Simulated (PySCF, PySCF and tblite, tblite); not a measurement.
**C₈H₁₃N: a path driven as ring inversion, and NMR exchange**

How fast is ring inversion in C₈H₁₃N (`C[C@H]1CCCC[C@H]1C#N`), and when do the exchanging lines merge?

Computed with tblite 0.8.0 (tight binding) and PySCF 2.14.0 (DFT, with response routines of our own); each step states its level. Atoms count from 0 throughout.

### Step 1. The molecule as given

22 atoms, charge 0, multiplicity 1; geometry from: force field or distance geometry start.

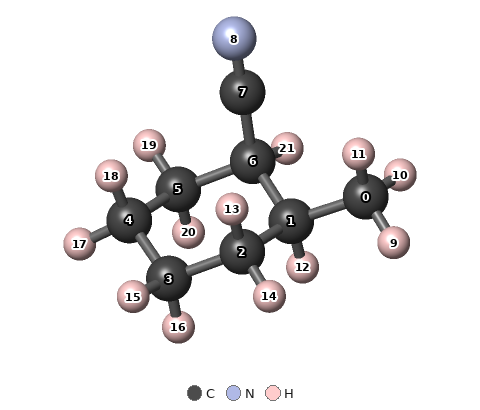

The starting geometry (carbon dark grey, nitrogen light blue, hydrogen pink), atoms numbered.

### Step 2. GFN2-xTB relaxation, start minimum

What the job is given:

```
{"job": {"xc": "GFN2-xTB", "basis": "xTB", "kind": "relax"}, "charge": 0, "multiplicity": 1}
C      2.380700     0.497300    -0.128700
C      0.981700    -0.119000    -0.324000
C      0.514400    -0.786800     0.991300
C     -0.857800    -1.441300     0.799600
C     -1.899400    -0.481400     0.266000
C     -1.428200     0.194700    -1.031900
C     -0.051100     0.877300    -0.881200
C     -0.168300     2.099900    -0.048600
N     -0.267300     3.051900     0.593000
H      3.100100    -0.270000     0.145700
H      2.709900     0.972500    -1.055900
H      2.374700     1.250400     0.668100
H      1.095000    -0.921900    -1.050500
H      0.449100    -0.040100     1.789400
H      1.228000    -1.529600     1.314900
H     -1.202100    -1.850900     1.780200
H     -0.755900    -2.296900     0.126800
H     -2.834200    -1.023800     0.064700
H     -2.125900     0.283800     1.021600
H     -2.172700     0.922700    -1.351300
H     -1.359100    -0.558400    -1.814200
H      0.278200     1.188800    -1.875700
```

Launch:

```bash
$ OMP_NUM_THREADS=1 python ens_run.py task.json out
```

The driver reads the study from task.json and runs its stages one after another.

What it wrote:

```text
step      E/eV     max force
  0    -725.64032    1.241
  1    -725.68784    1.852
  2    -725.67075    2.521
  3    -725.70954    0.404
  4    -725.71636    0.343
  5    -725.72736    0.381
  6    -725.73007    0.177
  7    -725.73281    0.191
  8    -725.73579    0.333
  9    -725.73927    0.330
 10    -725.74222    0.182
 11    -725.74491    0.157
 12    -725.74765    0.282
 13    -725.75044    0.290
 14    -725.75259    0.159
 15    -725.75405    0.076
 16    -725.75530    0.131
 17    -725.75652    0.160
 18    -725.75768    0.112
 19    -725.75873    0.079
 20    -725.75967    0.080
 21    -725.76054    0.108
 22    -725.76129    0.076
 23    -725.76186    0.045
 24    -725.76225    0.048
 25    -725.76251    0.062
 26    -725.76269    0.042
 27    -725.76281    0.021
 28    -725.76291    0.033
 29    -725.76302    0.048
 30    -725.76314    0.042
 31    -725.76325    0.024
 32    -725.76334    0.021
 33    -725.76344    0.042
 34    -725.76356    0.051
 35    -725.76369    0.040
 36    -725.76383    0.026
 37    -725.76394    0.024
 38    -725.76406    0.032
 39    -725.76416    0.026
 40    -725.76426    0.023
 41    -725.76434    0.022
 42    -725.76443    0.034
 43    -725.76451    0.033
 44    -725.76458    0.018
 45    -725.76464    0.014
 46    -725.76469    0.023
 47    -725.76474    0.024
 48    -725.76477    0.016
 49    -725.76480    0.012
 50    -725.76482    0.011
 51    -725.76484    0.012
 52    -725.76485    0.007
 53    -725.76486    0.007
 54    -725.76486    0.007
 55    -725.76487    0.009
 56    -725.76488    0.006
 57    -725.76488    0.005
 58    -725.76489    0.005
 59    -725.76489    0.007
 60    -725.76490    0.008
 61    -725.76490    0.005
 62    -725.76491    0.006
 63    -725.76491    0.007
 64    -725.76491    0.007
 65    -725.76492    0.005
 66    -725.76493    0.005
 67    -725.76493    0.016
 68    -725.76493    0.004
 69    -725.76493    0.003
 70    -725.76494    0.003
```

Run time: 0.5 s. Hardware: 1 thread of Arm Neoverse V1, shared host.

Relaxing gained 0.125 eV and moved the atoms by 0.09 Å on average (rms).

### Step 3. Relaxed scan, ring torsion 3 driven

What the job is given:

```
{"job": {"xc": "GFN2-xTB", "basis": "xTB", "coordinate": [["t", [3, 4, 5, 6], 1.0]], "kind": "drive"}, "charge": 0, "multiplicity": 1}
C      2.357905     0.505228    -0.157268
C      0.993750    -0.156623    -0.331183
C      0.495222    -0.757242     0.983692
C     -0.859731    -1.434442     0.797032
C     -1.887308    -0.438439     0.268193
C     -1.412429     0.170864    -1.047495
C     -0.044986     0.848110    -0.867189
C     -0.176610     1.971563     0.030016
N     -0.293189     2.862274     0.738002
H      3.088024    -0.221480     0.192021
H      2.710953     0.919221    -1.100086
H      2.300050     1.311880     0.570953
H      1.082724    -0.960455    -1.072068
H      0.406807     0.036527     1.729508
H      1.224693    -1.482418     1.350846
H     -1.200008    -1.847145     1.748368
H     -0.758148    -2.262496     0.090428
H     -2.847417    -0.935709     0.116630
H     -2.032786     0.357839     1.001994
H     -2.140777     0.901134    -1.407537
H     -1.315645    -0.612355    -1.803500
H      0.298493     1.243550    -1.832208
```

What it wrote:

```text
point  coordinate     E/eV
  0    -43.800     -725.70986
  1    -30.000     -725.58217
  2    -15.600     -725.43584
  3     -0.700     -725.32423
  4     14.400     -725.29192
  5     29.300     -725.34278
  6     43.700     -725.43436
  7     57.600     -725.50828
```

It took 1.9 s on 1 thread of Arm Neoverse V1, shared host.

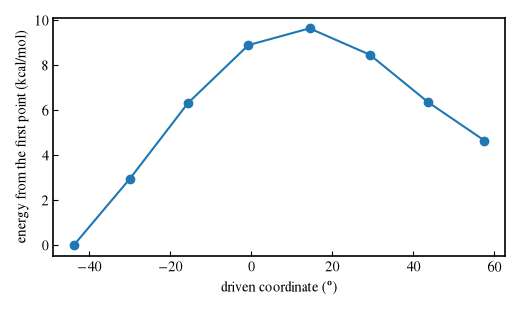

Energy along the scan.

### Step 4. Relaxed scan, ring torsion 0 driven

What the job is given:

```
{"job": {"xc": "GFN2-xTB", "basis": "xTB", "coordinate": [["t", [6, 1, 2, 3], 1.0]], "kind": "drive"}, "charge": 0, "multiplicity": 1}
C      2.325456     0.372799    -0.209654
C      0.904005    -0.179206    -0.275533
C      0.393226    -0.596958     1.101997
C     -0.912621    -1.393917     0.980170
C     -1.727250    -0.954762    -0.242417
C     -1.543759     0.536208    -0.497255
C     -0.080049     0.849532    -0.882686
C      0.220814     2.188685    -0.435990
N      0.420583     3.253041    -0.067944
H      3.014623    -0.405484     0.111101
H      2.645260     0.732217    -1.186065
H      2.387566     1.199122     0.495174
H      0.911433    -1.061604    -0.924511
H      0.237003     0.301733     1.702796
H      1.147798    -1.199782     1.609774
H     -1.503302    -1.253220     1.886802
H     -0.691497    -2.459581     0.897288
H     -1.412272    -1.510966    -1.127769
H     -2.784300    -1.171956    -0.081104
H     -1.810825     1.085575     0.408609
H     -2.210568     0.873056    -1.293061
H      0.030982     0.838852    -1.973751
```

What it wrote:

```text
point  coordinate     E/eV
  0     54.200     -725.48034
  1     40.400     -725.39439
  2     25.900     -725.51498
  3     12.300     -725.50902
  4     -2.000     -725.47770
  5    -16.300     -725.49802
  6    -29.800     -725.51769
  7    -43.000     -725.48472
  8    -57.900     -725.44380
```

Run time: 3.5 s. Hardware: 1 thread of Arm Neoverse V1, shared host.

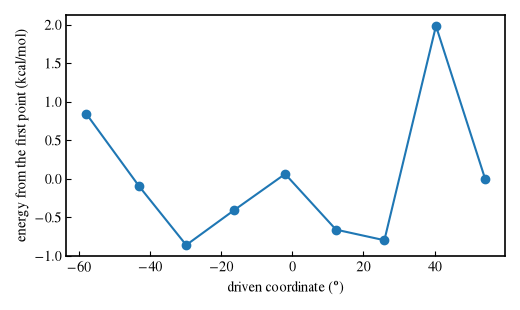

Energy along the scan.

### Step 5. Relaxed scan, ring torsion 3 driven

What the job is given:

```
{"job": {"xc": "GFN2-xTB", "basis": "xTB", "coordinate": [["t", [3, 4, 5, 6], 1.0]], "kind": "drive"}, "charge": 0, "multiplicity": 1}
C      1.667965     0.855848     0.623779
C      1.081670    -0.011770    -0.490151
C      0.671023    -1.388479     0.036256
C     -0.458116    -1.311731     1.068949
C     -1.502873    -0.250407     0.696221
C     -1.477498     0.028893    -0.800537
C     -0.126618     0.649714    -1.210462
C     -0.186387     2.071505    -0.967145
N     -0.276733     3.197735    -0.789292
H      2.479339     0.321436     1.114338
H      2.067393     1.782659     0.217503
H      0.922714     1.110452     1.371544
H      1.874059    -0.159361    -1.233681
H      1.539781    -1.875140     0.483549
H      0.356102    -2.005982    -0.807826
H     -0.044869    -1.087629     2.052911
H     -0.931984    -2.293127     1.134601
H     -2.498230    -0.586149     0.991591
H     -1.307396     0.684427     1.225564
H     -2.283966     0.715321    -1.068933
H     -1.635981    -0.899378    -1.352198
H     -0.007904     0.528813    -2.294885
```

What it wrote:

```text
point  coordinate     E/eV
  0    -51.700     -725.41395
  1    -38.300     -725.33042
  2    -24.600     -725.24596
  3    -10.600     -725.20027
  4      3.800     -725.28753
  5     17.700     -725.39257
  6     31.400     -725.52653
  7     44.600     -725.64222
  8     57.200     -725.69358
```

It took 2.5 s on 1 thread of Arm Neoverse V1, shared host.

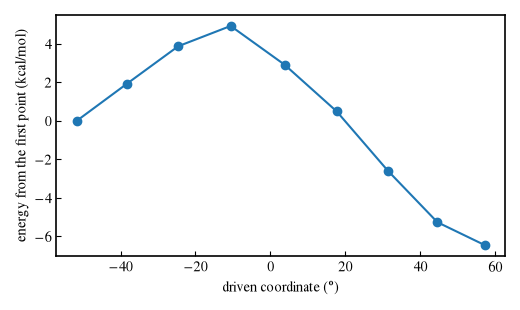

Energy along the scan.

### Step 6. Nudged elastic band, leg 1

What the job is given:

```
{"job": {"xc": "GFN2-xTB", "basis": "xTB", "kind": "neb"}, "charge": 0, "multiplicity": 1}
C      2.357905     0.505228    -0.157268
C      0.993750    -0.156623    -0.331183
C      0.495222    -0.757242     0.983692
C     -0.859731    -1.434442     0.797032
C     -1.887308    -0.438439     0.268193
C     -1.412429     0.170864    -1.047495
C     -0.044986     0.848110    -0.867189
C     -0.176610     1.971563     0.030016
N     -0.293189     2.862274     0.738002
H      3.088024    -0.221480     0.192021
H      2.710953     0.919221    -1.100086
H      2.300050     1.311880     0.570953
H      1.082724    -0.960455    -1.072068
H      0.406807     0.036527     1.729508
H      1.224693    -1.482418     1.350846
H     -1.200008    -1.847145     1.748368
H     -0.758148    -2.262496     0.090428
H     -2.847417    -0.935709     0.116630
H     -2.032786     0.357839     1.001994
H     -2.140777     0.901134    -1.407537
H     -1.315645    -0.612355    -1.803500
H      0.298493     1.243550    -1.832208
```

What it wrote:

```text
image   E - E0 / eV
  0       0.0000
  1       0.0940
  2       0.3067
  3       0.4671
  4       0.4265
  5       0.2926
  6       0.2409
```

Wall time 2.4 s (1 thread of Arm Neoverse V1, shared host); peak memory 0.2 GiB.

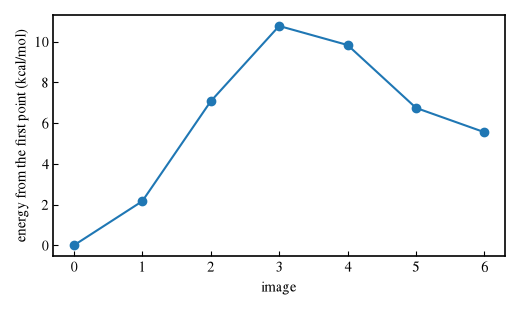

Energy along the band.

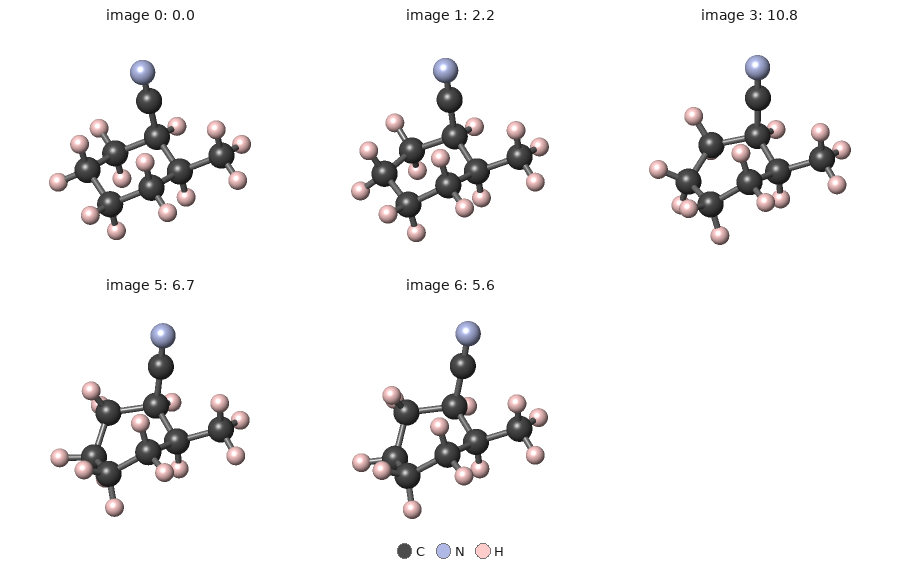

Images along the band, with energies in kcal/mol.

### Step 7. Saddle search, leg 1

What the job is given:

```
{"job": {"xc": "GFN2-xTB", "basis": "xTB", "kind": "saddle"}, "charge": 0, "multiplicity": 1}
C      2.375945     0.388148    -0.232354
C      0.956538    -0.170691    -0.292938
C      0.443012    -0.584564     1.081987
C     -0.810179    -1.433448     0.919269
C     -1.887297    -0.807317     0.012691
C     -1.501435     0.418382    -0.847134
C     -0.020601     0.872202    -0.854306
C      0.085881     2.092879    -0.086746
N      0.137989     3.063620     0.515995
H      3.066179    -0.374904     0.120929
H      2.705979     0.719906    -1.215555
H      2.422942     1.236056     0.448318
H      0.945373    -1.044580    -0.954980
H      0.229522     0.308115     1.674545
H      1.203720    -1.163207     1.609730
H     -1.235279    -1.629320     1.904407
H     -0.511721    -2.396610     0.498953
H     -2.244028    -1.590186    -0.658852
H     -2.741029    -0.518965     0.626775
H     -2.095412     1.272292    -0.512755
H     -1.800433     0.218649    -1.877129
H      0.274333     1.123544    -1.880850
```

What it wrote:

```text
step      E/eV     max force
  0    -725.29785   0.0465
  1    -725.29162   0.0757
  2    -725.29190   0.0219
  3    -725.29189   0.0022
lowest wavenumbers (cm-1): -212.8 45.5 152.7 191.2 196.8 227.6
```

Run time: 3.2 s. Hardware: 1 thread of Arm Neoverse V1, shared host; peak memory 0.2 GiB.

Point group C1; 1 imaginary mode, 213i cm⁻¹, carried by C4, H18, H17, C5. Steps downhill from it reached both ends.

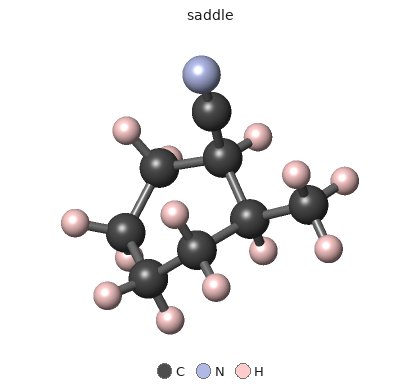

The saddle point.

### Step 8. Nudged elastic band, leg 2

What the job is given:

```
{"job": {"xc": "GFN2-xTB", "basis": "xTB", "kind": "neb"}, "charge": 0, "multiplicity": 1}
C      2.325456     0.372799    -0.209654
C      0.904005    -0.179206    -0.275533
C      0.393226    -0.596958     1.101997
C     -0.912621    -1.393917     0.980170
C     -1.727250    -0.954762    -0.242417
C     -1.543759     0.536208    -0.497255
C     -0.080049     0.849532    -0.882686
C      0.220814     2.188685    -0.435990
N      0.420583     3.253041    -0.067944
H      3.014623    -0.405484     0.111101
H      2.645260     0.732217    -1.186065
H      2.387566     1.199122     0.495174
H      0.911433    -1.061604    -0.924511
H      0.237003     0.301733     1.702796
H      1.147798    -1.199782     1.609774
H     -1.503302    -1.253220     1.886802
H     -0.691497    -2.459581     0.897288
H     -1.412272    -1.510966    -1.127769
H     -2.784300    -1.171956    -0.081104
H     -1.810825     1.085575     0.408609
H     -2.210568     0.873056    -1.293061
H      0.030982     0.838852    -1.973751
```

What it wrote:

```text
image   E - E0 / eV
  0       0.0000
  1       0.0498
  2       0.1312
  3       0.1463
  4       0.0771
  5       0.0052
  6      -0.0295
```

It took 3.5 s on 1 thread of Arm Neoverse V1, shared host; peak memory 0.2 GiB.

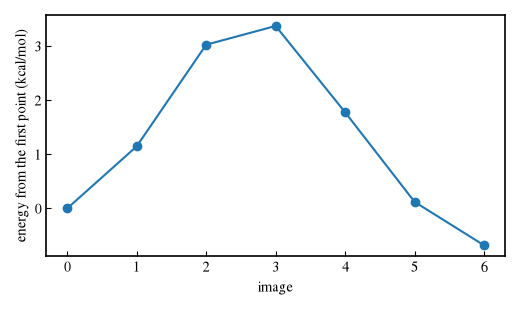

Energy along the band.

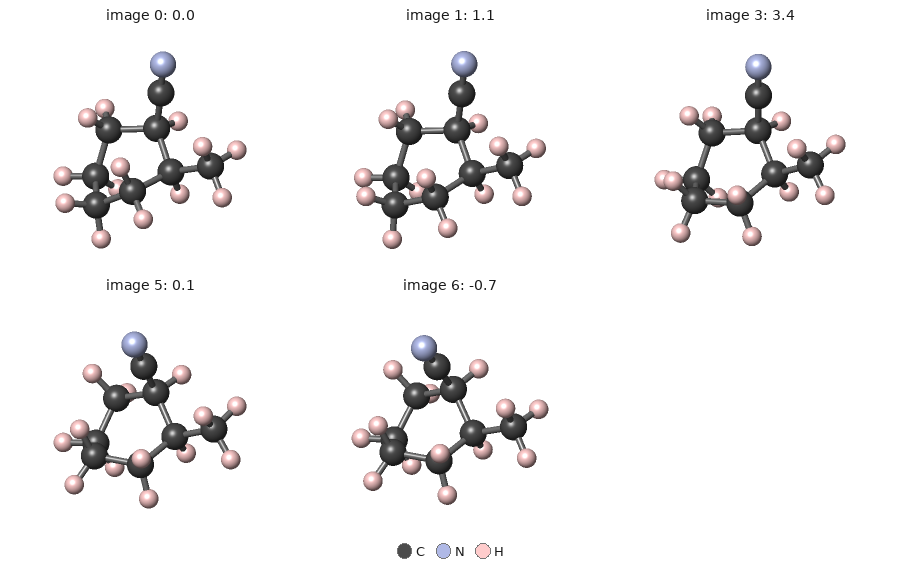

Images along the band, with energies in kcal/mol.

### Step 9. Saddle search, leg 2

What the job is given:

```
{"job": {"xc": "GFN2-xTB", "basis": "xTB", "kind": "saddle"}, "charge": 0, "multiplicity": 1}
C      2.292063     0.497322    -0.121878
C      0.937923    -0.180532    -0.338656
C      0.533549    -0.911533     0.952663
C     -0.972407    -1.158151     1.120436
C     -1.721067    -0.985281    -0.193864
C     -1.573451     0.459833    -0.649125
C     -0.093163     0.843663    -0.880730
C      0.120340     2.169364    -0.350917
N      0.252846     3.234947     0.043126
H      3.046273    -0.242434     0.137314
H      2.618187     1.026501    -1.014929
H      2.227322     1.217512     0.692151
H      1.055609    -0.933967    -1.125549
H      0.901111    -0.350895     1.813471
H      1.059172    -1.869504     0.949141
H     -1.381655    -0.444623     1.839277
H     -1.142228    -2.157985     1.522508
H     -1.332797    -1.669804    -0.949817
H     -2.779629    -1.209707    -0.048232
H     -1.994241     1.105997     0.126522
H     -2.144465     0.635534    -1.562434
H      0.090709     0.923745    -1.960479
```

What it wrote:

```text
step      E/eV     max force
  0    -725.37782   0.0493
  1    -725.39619   0.1043
  2    -725.38356   0.0580
  3    -725.39143   0.0533
  4    -725.40243   0.0690
  5    -725.41316   0.0820
  6    -725.42170   0.0547
  7    -725.43362   0.1021
  8    -725.42629   0.0491
  9    -725.43272   0.0578
 10    -725.43911   0.0636
 11    -725.44661   0.0511
 12    -725.45803   0.0674
 13    -725.46676   0.0984
 14    -725.47311   0.1190
 15    -725.48020   0.0914
 16    -725.48728   0.0651
 17    -725.49303   0.1349
 18    -725.48973   0.0381
 19    -725.49358   0.0400
 20    -725.49564   0.0698
 21    -725.49597   0.0168
 22    -725.49597   0.0000
lowest wavenumbers (cm-1): -67.9 123.1 149.3 208.4 219.4 267.6
```

Run time: 8.6 s. Hardware: 1 thread of Arm Neoverse V1, shared host; peak memory 0.2 GiB.

Point group C1; 1 imaginary mode, 68i cm⁻¹, carried by C3, N8, C5, H15. Steps downhill from it reached both ends.

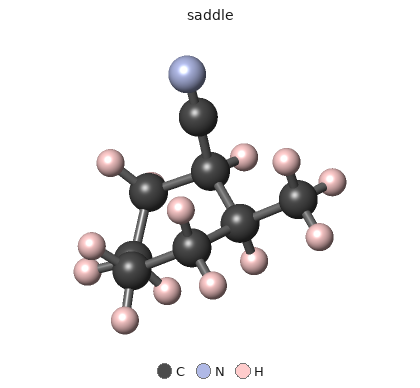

The saddle point.

### Step 10. Nudged elastic band, leg 5

What the job is given:

```
{"job": {"xc": "GFN2-xTB", "basis": "xTB", "kind": "neb"}, "charge": 0, "multiplicity": 1}
C      1.667965     0.855848     0.623779
C      1.081670    -0.011770    -0.490151
C      0.671023    -1.388479     0.036256
C     -0.458116    -1.311731     1.068949
C     -1.502873    -0.250407     0.696221
C     -1.477498     0.028893    -0.800537
C     -0.126618     0.649714    -1.210462
C     -0.186387     2.071505    -0.967145
N     -0.276733     3.197735    -0.789292
H      2.479339     0.321436     1.114338
H      2.067393     1.782659     0.217503
H      0.922714     1.110452     1.371544
H      1.874059    -0.159361    -1.233681
H      1.539781    -1.875140     0.483549
H      0.356102    -2.005982    -0.807826
H     -0.044869    -1.087629     2.052911
H     -0.931984    -2.293127     1.134601
H     -2.498230    -0.586149     0.991591
H     -1.307396     0.684427     1.225564
H     -2.283966     0.715321    -1.068933
H     -1.635981    -0.899378    -1.352198
H     -0.007904     0.528813    -2.294885
```

What it wrote:

```text
image   E - E0 / eV
  0       0.0000
  1       0.1130
  2       0.2503
  3       0.1578
  4      -0.0365
  5      -0.1772
  6      -0.2414
```

Wall time 6.2 s (1 thread of Arm Neoverse V1, shared host); peak memory 0.2 GiB.

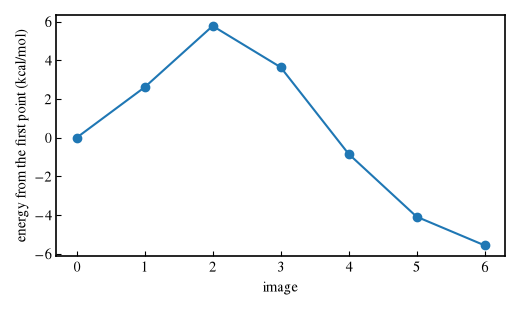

Energy along the band.

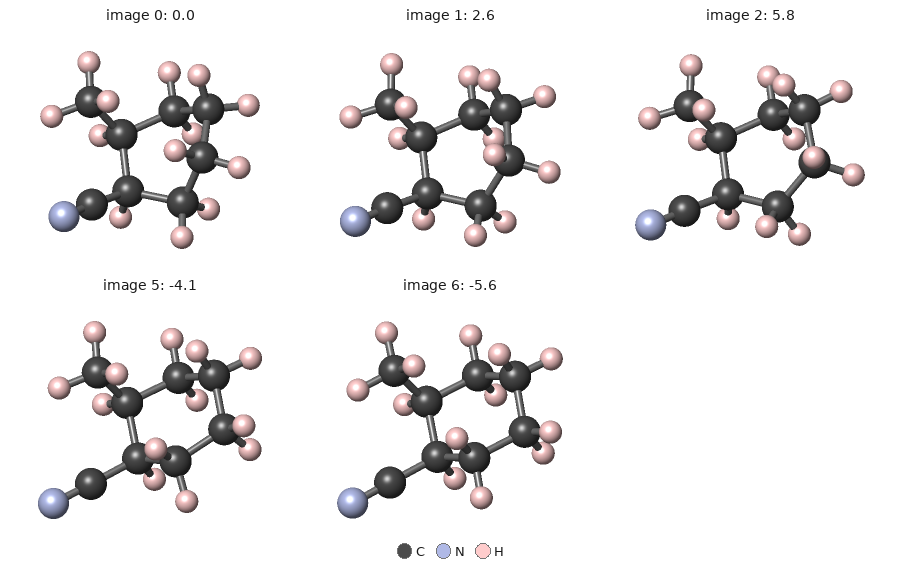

Images along the band, with energies in kcal/mol.

### Step 11. Saddle search, leg 5

What the job is given:

```
{"job": {"xc": "GFN2-xTB", "basis": "xTB", "kind": "saddle"}, "charge": 0, "multiplicity": 1}
C      1.677195     0.871443     0.624513
C      1.099544    -0.020717    -0.475280
C      0.687992    -1.395408     0.048853
C     -0.362539    -1.258906     1.140116
C     -1.645071    -0.591214     0.628495
C     -1.520736     0.270260    -0.646653
C     -0.108266     0.629278    -1.189229
C      0.021987     2.067341    -1.209669
N      0.089036     3.209141    -1.232118
H      2.406487     0.316352     1.211255
H      2.177501     1.731898     0.185407
H      0.900975     1.243493     1.287760
H      1.886767    -0.163238    -1.225488
H      1.565964    -1.907511     0.447805
H      0.294014    -1.996733    -0.774030
H      0.058787    -0.678950     1.961174
H     -0.606272    -2.244787     1.540040
H     -2.380521    -1.369557     0.415877
H     -2.060999     0.018418     1.432010
H     -2.062590     1.204089    -0.479098
H     -2.045330    -0.245292    -1.452772
H     -0.073925     0.310599    -2.238969
```

What it wrote:

```text
step      E/eV     max force
  0    -725.20313   0.0272
  1    -725.20707   0.0735
  2    -725.20373   0.0138
  3    -725.20646   0.0294
  4    -725.20946   0.0355
  5    -725.21268   0.0412
  6    -725.21608   0.0255
  7    -725.22088   0.0653
  8    -725.21802   0.0151
  9    -725.22076   0.0251
 10    -725.22352   0.0279
 11    -725.22626   0.0195
 12    -725.22994   0.0444
 13    -725.22777   0.0132
 14    -725.22983   0.0189
 15    -725.23183   0.0201
 16    -725.23376   0.0142
 17    -725.23626   0.0294
 18    -725.23854   0.0333
 19    -725.24056   0.0351
 20    -725.24227   0.0331
 21    -725.24414   0.0343
 22    -725.24531   0.0606
 23    -725.24596   0.0506
 24    -725.24620   0.0164
 25    -725.24627   0.0147
 26    -725.24630   0.0020
lowest wavenumbers (cm-1): -190.0 43.0 139.4 168.8 203.6 229.3
```

Wall time 9.9 s (1 thread of Arm Neoverse V1, shared host); peak memory 0.2 GiB.

Point group C1; 1 imaginary mode, 190i cm⁻¹, carried by C4, H18, H17, C5. Steps downhill from it reached both ends.

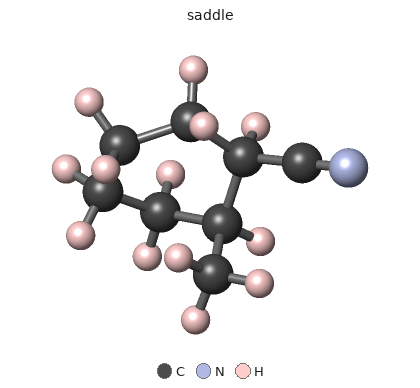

The saddle point.

[end of part 1 of 4]
